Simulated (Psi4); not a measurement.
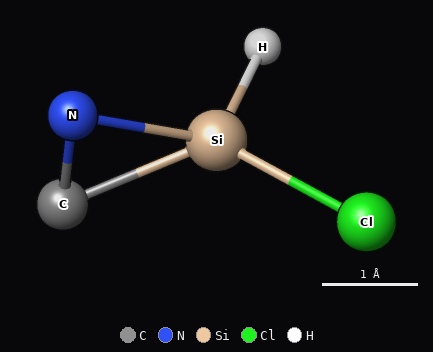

Figure 1. The structure as given in the input (ball-and-stick view, seen at a tilt). Bond lengths as drawn: Cl–Si 2.02 Å, C–N 1.27 Å, C–Si 1.76 Å, H–Si 1.47 Å and N–Si 1.77 Å.

# Single-point calculation, with input and output: CHClNSi

The run: single-point calculation of CHClNSi, multiplicity 2. Method and program: M06-2X/def2-SVP, UKS (Psi4 1.11).

## The input (chclnsi.dat)
```
memory 1600 mb

molecule system {
  0 2
  C      0.216600    -1.043700    -0.212100
  N      1.240300    -0.391700     0.161000
  Si    -0.233900     0.593200     0.234800
  Cl    -0.525700     2.070200    -1.116500
  H     -0.813600     0.989400     1.525400
  units angstrom
  symmetry c1
}

set globals {
  basis def2-SVP
  reference uks
}

energy('m06-2x')
```

Launched with:
```bash
psi4 -n 1 chclnsi.dat chclnsi.out
```

## What the program printed
```
Psi4 1.11 release

   => Loading Basis Set <=

    Name: DEF2-SVP
    Role: ORBITAL
    Keyword: BASIS

         ---------------------------------------------------------
                                   SCF
                              UKS Reference
                        1 Threads,   1525 MiB Core
         ---------------------------------------------------------

  ==> Geometry <==

    Molecular point group: c1
    Full point group: C1

    Geometry (in Angstrom), charge = 0, multiplicity = 2:

       Center              X                  Y                   Z               Mass
    ------------   -----------------  -----------------  -----------------  -----------------
         C            0.280849623731    -1.843820358372     0.135034988270    12.000000000000
         N            1.304549623731    -1.191820358372     0.508134988270    14.003074004430
         SI          -0.169650376269    -0.206920358372     0.581934988270    27.976926534650
         CL          -0.461450376269     1.270079641628    -0.769365011730    34.968852682000
         H           -0.749350376269     0.189279641628     1.872534988270     1.007825032230

  Running in c1 symmetry.

  Rotational constants: A =      0.59972  B =      0.09820  C =      0.09409 [cm^-1]
  Rotational constants: A =  17979.20331  B =   2943.99907  C =   2820.86881 [MHz]
  Nuclear repulsion =  180.277854797675275

  Charge       = 0
  Multiplicity = 2
  Electrons    = 45
  Nalpha       = 23
  Nbeta        = 22

  ==> Algorithm <==

  SCF Algorithm Type is DF.
  DIIS enabled.
  MOM disabled.
  Fractional occupation disabled.
  Guess Type is SAD.
  Energy threshold   = 1.00e-06
  Density threshold  = 1.00e-06
  Integral threshold = 1.00e-12

  ==> Primary Basis <==

  Basis Set: DEF2-SVP
    Blend: DEF2-SVP
    Number of shells: 31
    Number of basis functions: 69
    Number of Cartesian functions: 73
    Spherical Harmonics?: true
    Max angular momentum: 2

  ==> DFT Potential <==

   => LibXC <=

    Version 7.1.2

   => Composite Functional: M06-2X <=

    Deriv               =              1
    GGA                 =           TRUE
    Meta                =           TRUE

    Exchange Hybrid     =           TRUE
    MP2 Hybrid          =          FALSE

   => Exchange Functionals <=

    1.0000   XC_HYB_MGGA_X_M06_2X

   => Exact (HF) Exchange <=

    0.5400               HF

   => Correlation Functionals <=

    1.0000   XC_MGGA_C_M06_2X

   => LibXC Density Thresholds  <==

    XC_MGGA_C_M06_2X:  1.00E-12
    XC_HYB_MGGA_X_M06_2X:  1.00E-15

   => Molecular Quadrature <=

    Radial Scheme          =       TREUTLER
    Pruning Scheme         =           NONE
    Nuclear Scheme         =       TREUTLER

    Blocking Scheme        =         OCTREE
    BS radius alpha        =              1
    Pruning alpha          =              1
    Radial Points          =             75
    Spherical Points       =            302
    Total Points           =         107130
    Total Blocks           =            881
    Max Points             =            256
    Max Functions          =             67
    Weights Tolerance      =       1.00E-15

   => Loading Basis Set <=

    Name: (DEF2-SVP AUX)
    Role: JKFIT
    Keyword: DF_BASIS_SCF

  ==> Integral Setup <==

  DFHelper Memory: AOs need 0.017 GiB; user supplied 0.680 GiB.
  SCF_SUBTYPE=INCORE selected. In-core MEM_DF algorithm will be used.
  Using in-core AOs.

  ==> MemDFJK: Density-Fitted J/K Matrices <==

    J tasked:                   Yes
    K tasked:                   Yes
    wK tasked:                   No
    Memory [MiB]:               696
    Algorithm:                 Core
    Schwarz Cutoff:           1E-12
    Mask sparsity (%):       1.2182
    Fitting Condition:        1E-10

   => Auxiliary Basis Set <=

  Basis Set: (DEF2-SVP AUX)
    Blend: DEF2-UNIVERSAL-JKFIT
    Number of shells: 132
    Number of basis functions: 426
    Number of Cartesian functions: 512
    Spherical Harmonics?: true
    Max angular momentum: 4

  Cached 100.0% of DFT collocation blocks in 0.438 [GiB].

  Minimum eigenvalue in the overlap matrix is 6.3017831954E-03.
  Reciprocal condition number of the overlap matrix is 1.3784790935E-03.
    Using symmetric orthogonalization.

  ==> Pre-Iterations <==

  SCF Guess: Superposition of Atomic Densities via on-the-fly atomic UHF (no occupation information).

   -------------------------
    Irrep   Nso     Nmo
   -------------------------
     A         69      69
   -------------------------
    Total      69      69
   -------------------------

  ==> Iterations <==

                           Total Energy        Delta E     RMS |[F,P]|

   @DF-UKS iter SAD:  -842.44475386538852   -8.42445e+02   0.00000e+00
   @DF-UKS iter   1:  -842.62544107650558   -1.80687e-01   5.87218e-03 DIIS/ADIIS
   @DF-UKS iter   2:  -842.59308961174725    3.23515e-02   7.15640e-03 DIIS/ADIIS
   @DF-UKS iter   3:  -842.71220869794399   -1.19119e-01   1.32887e-03 DIIS/ADIIS
   @DF-UKS iter   4:  -842.71585762534608   -3.64893e-03   4.89521e-04 DIIS/ADIIS
   @DF-UKS iter   5:  -842.71649192863470   -6.34303e-04   1.11950e-04 DIIS/ADIIS
   @DF-UKS iter   6:  -842.71655623339177   -6.43048e-05   3.92835e-05 DIIS
   @DF-UKS iter   7:  -842.71657237375848   -1.61404e-05   1.32795e-05 DIIS
   @DF-UKS iter   8:  -842.71657471211813   -2.33836e-06   5.58003e-06 DIIS
   @DF-UKS iter   9:  -842.71657493433725   -2.22219e-07   1.66802e-06 DIIS
   @DF-UKS iter  10:  -842.71657496243120   -2.80940e-08   6.26847e-07 DIIS
  Energy and wave function converged.

  ==> Post-Iterations <==

   Electrons on quadrature grid:
      Nalpha   =   22.9999984568 ; deviation = -1.543e-06
      Nbeta    =   21.9999984959 ; deviation = -1.504e-06
      Ntotal   =   44.9999969527 ; deviation = -3.047e-06

   @Spin Contamination Metric:   5.367067202E-03
   @S^2 Expected:                7.500000000E-01
   @S^2 Observed:                7.553670672E-01
   @S   Expected:                5.000000000E-01
   @S   Observed:                5.000000000E-01

    Orbital Energies [Eh]
    ---------------------

    Alpha Occupied:

       1A   -102.662054     2A    -67.103405     3A    -14.813684
       4A    -10.619391     5A     -9.833461     6A     -7.558509
       7A     -7.554970     8A     -7.554097     9A     -5.640947
      10A     -3.956936    11A     -3.954327    12A     -3.951612
      13A     -1.077183    14A     -0.953640    15A     -0.636013
      16A     -0.591930    17A     -0.513825    18A     -0.507473
      19A     -0.438721    20A     -0.432266    21A     -0.425679
      22A     -0.406446    23A     -0.266286

    Alpha Virtual:

      24A      0.006450    25A      0.029134    26A      0.036734
      27A      0.100328    28A      0.137827    29A      0.175725
      30A      0.305886    31A      0.337831    32A      0.393549
      33A      0.410998    34A      0.438381    35A      0.469292
      36A      0.475844    37A      0.533019    38A      0.566766
      39A      0.586713    40A      0.609052    41A      0.665760
      42A      0.722361    43A      0.757359    44A      0.781736
      45A      0.800738    46A      0.824714    47A      0.835502
      48A      0.860007    49A      0.896639    50A      0.942730
      51A      0.989226    52A      0.999308    53A      1.015430
      54A      1.071033    55A      1.092436    56A      1.376895
      57A      1.566603    58A      1.623393    59A      1.635305
      60A      1.683517    61A      1.848678    62A      2.066089
      63A      2.105242    64A      2.272399    65A      2.297640
      66A      2.464075    67A      2.718903    68A      2.760368
      69A      3.084697

    Beta Occupied:

       1A   -102.661674     2A    -67.100492     3A    -14.810873
       4A    -10.613627     5A     -9.833313     6A     -7.558623
       7A     -7.554026     8A     -7.553647     9A     -5.639810
      10A     -3.953476    11A     -3.950782    12A     -3.948933
      13A     -1.067143    14A     -0.951408    15A     -0.615868
      16A     -0.568358    17A     -0.502844    18A     -0.494802
      19A     -0.429758    20A     -0.425976    21A     -0.414474
      22A     -0.386258

    Beta Virtual:

      23A     -0.080947    24A      0.018617    25A      0.050076
      26A      0.064412    27A      0.106789    28A      0.144156
      29A      0.169927    30A      0.308269    31A      0.338336
      32A      0.401406    33A      0.425315    34A      0.458402
      35A      0.475869    36A      0.488080    37A      0.543915
      38A      0.569680    39A      0.591251    40A      0.620253
      41A      0.668549    42A      0.734718    43A      0.765664
      44A      0.788640    45A      0.806809    46A      0.828572
      47A      0.840180    48A      0.866152    49A      0.898961
      50A      0.949786    51A      0.994003    52A      1.003105
      53A      1.020316    54A      1.076997    55A      1.093656
      56A      1.378061    57A      1.575630    58A      1.636073
      59A      1.652919    60A      1.699894    61A      1.871435
      62A      2.094162    63A      2.125929    64A      2.287219
      65A      2.314548    66A      2.480283    67A      2.726307
      68A      2.778205    69A      3.091838

    Final Occupation by Irrep:
              A
    DOCC [    22 ]
    SOCC [     1 ]
    NA   [    23 ]
    NB   [    22 ]

  @DF-UKS Final Energy:  -842.71657496243120

   => Energetics <=

    Nuclear Repulsion Energy =            180.2778547976752748
    One-Electron Energy =               -1519.6332474289647507
    Two-Electron Energy =                 526.0106517567622859
    DFT Exchange-Correlation Energy =     -29.3718340879040056
    Empirical Dispersion Energy =           0.0000000000000000
    VV10 Nonlocal Energy =                  0.0000000000000000
    Total Energy =                       -842.7165749624311957

  UHF NO Occupations:
  HONO-2 :   21  A 1.9996107
  HONO-1 :   22  A 1.9984548
  HONO-0 :   23  A 1.0000000
  LUNO+0 :   24  A 0.0015452
  LUNO+1 :   25  A 0.0003893
  LUNO+2 :   26  A 0.0003192
  LUNO+3 :   27  A 0.0002797

Computation Completed

Properties will be evaluated at   0.000000,   0.000000,   0.000000 [a0]

Properties computed using the SCF density matrix

 Multipole Moments:

 ------------------------------------------------------------------------------------
     Multipole            Electronic (a.u.)      Nuclear  (a.u.)        Total (a.u.)
 ------------------------------------------------------------------------------------

 L = 1.  Multiply by 2.5417464519 to convert [e a0] to [Debye]
 Dipole X            :         -0.2295344           -0.2875538           -0.5170883
 Dipole Y            :          1.4684059           -0.9862785            0.4821274
 Dipole Z            :         -2.0792856            2.4709576            0.3916721
 Magnitude           :                                                    0.8082290

 ------------------------------------------------------------------------------------

	total time  =         14 seconds =       0.23 minutes

    Psi4 run time: 0:00:14.04
```

## Summary

| quantity | value |
| --- | --- |
| outcome | converged |
| total energy | −842.716575 hartree |
| basis functions | 69 |
| ⟨S²⟩ | 0.755 |
| dipole moment | 2.05 D |
| hardware | 1 thread of AMD EPYC (Zen 3), 192 GiB of memory available, shared host |
| wall time | 16 s |
| peak memory | 0.66 GiB |
